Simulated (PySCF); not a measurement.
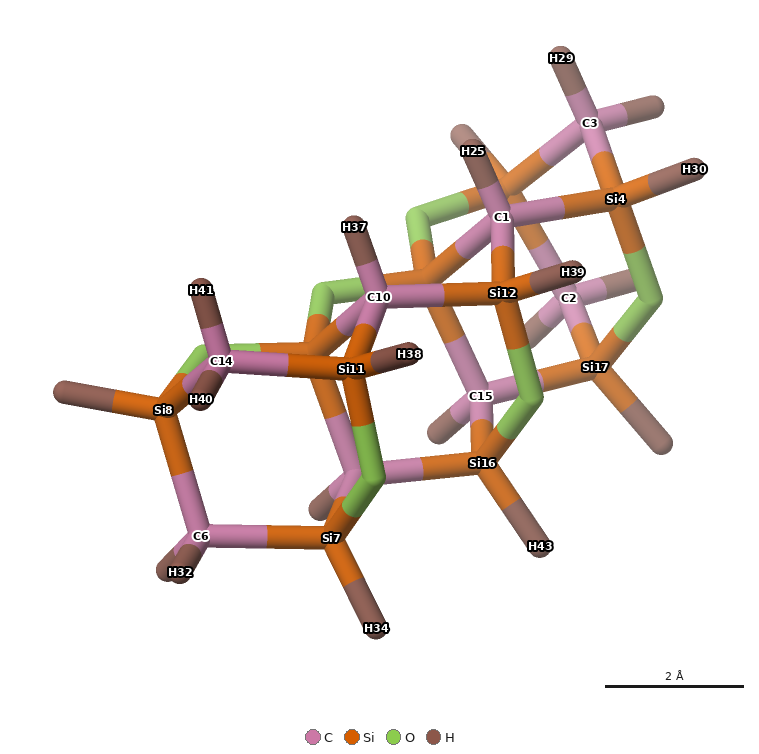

Fig. 1: The structure (stick view, seen at a tilt; atoms are numbered from 1 in the order of the input). Bond lengths as drawn: C–H 1.09 Å, C–Si 1.89 to 1.91 Å, H–Si 1.46 to 1.47 Å and O–Si 1.62 to 1.64 Å.

# NMR shielding calculation, with input and output: C8H20O6Si10

System: C8H20O6Si10.
Method: GIAO KT3/pcSseg-1 NMR shielding, non-relativistic, gas phase (PySCF 2.14.0).

The geometry comes from this level: GFN2-xTB. Figures and captions count atoms from 1; the log counts them from 0 in places.

## Input file
```
{"job": {"kind": "nmr", "xc": "KT3", "basis": "pcSseg-1", "pop": false}, "charge": 0, "multiplicity": 1}
C      0.136501    -2.156448    -0.036240
C     -0.489318    -2.084445     4.235070
C     -0.489596    -4.233880     2.085236
Si     0.940145    -3.305666     1.233589
Si    -1.589717    -2.941215     2.942442
C     -0.490830     4.235939    -2.084970
Si     0.939587     3.306632    -1.233970
Si    -1.590952     2.941988    -2.941484
C      0.136348     2.156951     0.036742
C      0.136580    -0.036749    -2.156794
Si     0.939151     1.233917    -3.306634
Si     1.292613    -1.041322    -1.040879
Si    -0.949012     0.976936    -0.977063
C     -0.491077     2.085300    -4.235615
C      0.136950     0.036850     2.156978
Si     1.293013     1.041261     1.041234
Si     0.940156    -1.233109     3.306408
Si    -0.948535    -0.976355     0.977123
O      1.648952    -2.377466     2.378070
O     -2.036899    -1.830800     1.831413
O      1.648923     2.378311    -2.378514
O      2.000378     0.000422    -0.000451
O     -1.800446     0.000242     0.000278
O     -2.038600     1.831040    -1.830675
H     -0.471655    -2.751534    -0.716945
H     -0.109539    -2.814367     4.945138
H     -1.060516    -1.359825     4.809038
H     -0.110161    -4.944590     2.814639
H     -1.060606    -4.808705     1.361192
H      2.053998    -4.132807     0.766386
H     -2.894492    -3.408272     3.409341
H     -0.110586     4.945528    -2.815657
H     -1.062421     4.809065    -1.359434
H      2.053846     4.133995    -0.766652
H     -2.895955     3.409018    -3.408506
H     -0.472125     2.752467     0.717171
H     -0.472488    -0.716877    -2.751818
H      2.053173     0.766582    -4.133829
H      2.439205    -1.685470    -1.686223
H     -0.110726     2.815817    -4.945332
H     -1.062508     1.359697    -4.808786
H     -0.471677     0.717504     2.751679
H      2.439846     1.686523     1.685488
H      2.054174    -0.765695     4.133030
```

The first line tells a small driver script what to run in PySCF; the rest is the geometry in Å.

Run on 2 CPU threads, shared host.

Run as:
```bash
OMP_NUM_THREADS=2 python <driver script> task.json out
```

## The program's output
```
start: PBE on a coarse grid of 40915 points
cycle   1  E = -3660.0654399057  dE =  4.602e+00  |g| = 2.350e+00  |ddm| = 7.608e+00
cycle   2  E = -3656.3564077863  dE =  3.709e+00  |g| = 4.800e+00  |ddm| = 9.476e+00
cycle   3  E = -3660.9471072072  dE = -4.591e+00  |g| = 8.508e-01  |ddm| = 8.520e+00
cycle   4  E = -3661.1062639128  dE = -1.592e-01  |g| = 2.373e-01  |ddm| = 1.352e+00
cycle   5  E = -3661.1183899812  dE = -1.213e-02  |g| = 8.481e-02  |ddm| = 3.464e-01
cycle   6  E = -3661.1204839629  dE = -2.094e-03  |g| = 2.620e-02  |ddm| = 1.918e-01
cycle   7  E = -3661.1206374934  dE = -1.535e-04  |g| = 8.662e-03  |ddm| = 4.693e-02
final grid: 338511 points
cycle   8  E = -3697.8989433350  dE = -7.514e-02  |g| = 4.751e-01  |ddm| = 1.119e+00
cycle   9  E = -3697.8431263633  dE =  5.582e-02  |g| = 6.529e-01  |ddm| = 1.101e+00
cycle  10  E = -3697.9110163145  dE = -6.789e-02  |g| = 2.343e-01  |ddm| = 1.004e+00
cycle  11  E = -3697.9210478010  dE = -1.003e-02  |g| = 1.957e-02  |ddm| = 2.720e-01
cycle  12  E = -3697.9211523701  dE = -1.046e-04  |g| = 4.965e-03  |ddm| = 3.925e-02
cycle  13  E = -3697.9211542555  dE = -1.885e-06  |g| = 2.080e-03  |ddm| = 9.453e-03
cycle  14  E = -3697.9211622631  dE = -8.008e-06  |g| = 6.670e-04  |ddm| = 3.316e-03
cycle  15  E = -3697.9211587948  dE =  3.468e-06  |g| = 2.198e-04  |ddm| = 1.008e-03
cycle  16  E = -3697.9211604309  dE = -1.636e-06  |g| = 5.831e-05  |ddm| = 3.198e-04
converged SCF energy = -3697.9211604309

GIAO shielding tensors (ppm)
atom      isotropic    diamagn.    paramagn.     s11        s22        s33       span
  0 C      160.411     276.955    -116.544    140.651    169.375    171.207     30.556
  1 C      174.761     259.540     -84.779    162.784    178.343    183.156     20.372
  2 C      174.771     259.480     -84.709    162.841    178.289    183.183     20.342
  3 Si     369.580     888.040    -518.460    338.713    369.734    400.292     61.579
  4 Si     367.953     886.158    -518.205    331.998    369.310    402.551     70.553
  5 C      174.616     259.605     -84.989    162.588    178.264    182.995     20.407
  6 Si     369.493     888.031    -518.538    338.593    369.675    400.212     61.620
  7 Si     367.885     886.132    -518.248    331.865    369.249    402.539     70.674
  8 C      160.306     276.932    -116.625    140.542    169.299    171.079     30.537
  9 C      160.349     276.941    -116.592    140.570    169.351    171.126     30.556
 10 Si     369.493     888.034    -518.541    338.605    369.685    400.188     61.583
 11 Si     371.986     893.086    -521.100    344.867    371.735    399.355     54.488
 12 Si     389.465     894.651    -505.186    368.619    388.319    411.456     42.837
 13 C      174.624     259.609     -84.986    162.619    178.266    182.985     20.366
 14 C      160.401     276.957    -116.556    140.626    169.381    171.196     30.570
 15 Si     371.975     893.083    -521.108    344.856    371.720    399.349     54.493
 16 Si     369.585     888.047    -518.462    338.731    369.739    400.285     61.554
 17 Si     389.564     894.653    -505.089    368.772    388.320    411.600     42.827
 18 O      244.515     410.913    -166.399    164.961    272.140    296.444    131.483
 19 O      213.094     409.434    -196.340    158.961    223.497    256.822     97.861
 20 O      244.377     410.880    -166.504    164.790    271.986    296.354    131.564
 21 O      238.709     416.402    -177.694    150.248    272.158    293.720    143.472
 22 O      165.920     413.854    -247.933    136.420    138.329    223.011     86.590
 23 O      212.982     409.409    -196.427    158.824    223.400    256.721     97.897
 24 H       31.648      41.975     -10.326     26.442     31.682     36.821     10.379
 25 H       31.634      26.685       4.950     27.225     28.561     39.117     11.892
 26 H       31.630      31.919      -0.290     27.038     29.440     38.411     11.372
 27 H       31.638      26.678       4.961     27.227     28.565     39.123     11.896
 28 H       31.632      31.916      -0.284     27.038     29.442     38.416     11.377
 29 H       26.088      30.560      -4.472     22.635     23.338     32.291      9.656
 30 H       26.005      27.450      -1.445     21.830     23.328     32.857     11.027
 31 H       31.619      26.698       4.921     27.216     28.548     39.094     11.878
 32 H       31.613      31.920      -0.307     27.028     29.427     38.384     11.356
 33 H       26.081      30.559      -4.478     22.631     23.333     32.280      9.649
 34 H       26.002      27.446      -1.444     21.829     23.327     32.849     11.020
 35 H       31.641      41.966     -10.325     26.437     31.677     36.809     10.373
 36 H       31.646      41.971     -10.325     26.441     31.680     36.815     10.374
 37 H       26.084      30.564      -4.479     22.634     23.335     32.284      9.650
 38 H       26.170      34.491      -8.321     22.450     23.930     32.130      9.680
 39 H       31.619      26.700       4.919     27.215     28.547     39.094     11.879
 40 H       31.615      31.921      -0.306     27.029     29.429     38.386     11.357
 41 H       31.648      41.975     -10.327     26.443     31.683     36.819     10.376
 42 H       26.167      34.487      -8.319     22.448     23.928     32.126      9.679
 43 H       26.089      30.563      -4.474     22.636     23.339     32.291      9.656
```

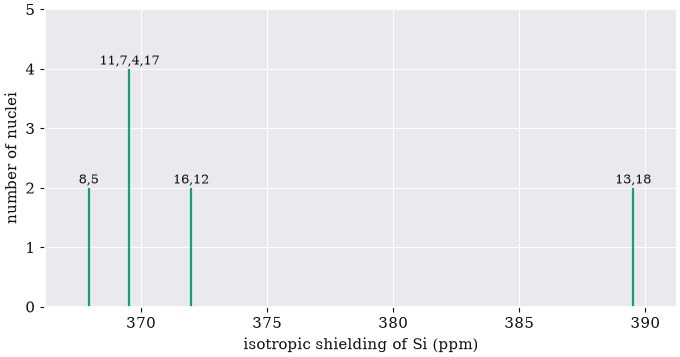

Fig. 2: Isotropic shieldings of the silicon nuclei in this fixed geometry, labelled by atom number; shielding grows to the right, so chemical shift grows to the left. The least shielded is Si8 (367.9 ppm), the most shielded Si18 (389.6 ppm).

## Summary

```tsv
quantity	value
outcome	converged
total energy	−3697.921160 hartree
HOMO	−6.42 eV
LUMO	−1.45 eV
dipole moment	0.94 D
isotropic shielding, C	160.3 to 174.8 ppm
isotropic shielding, Si	367.9 to 389.6 ppm
isotropic shielding, O	165.9 to 244.5 ppm
isotropic shielding, H	26.0 to 31.6 ppm
wall time	90 s (CPU time 2.8 min)
peak memory	1.3 GiB
```

Hardware used: 2 threads of Arm Neoverse N1. The machine was shared with other jobs.
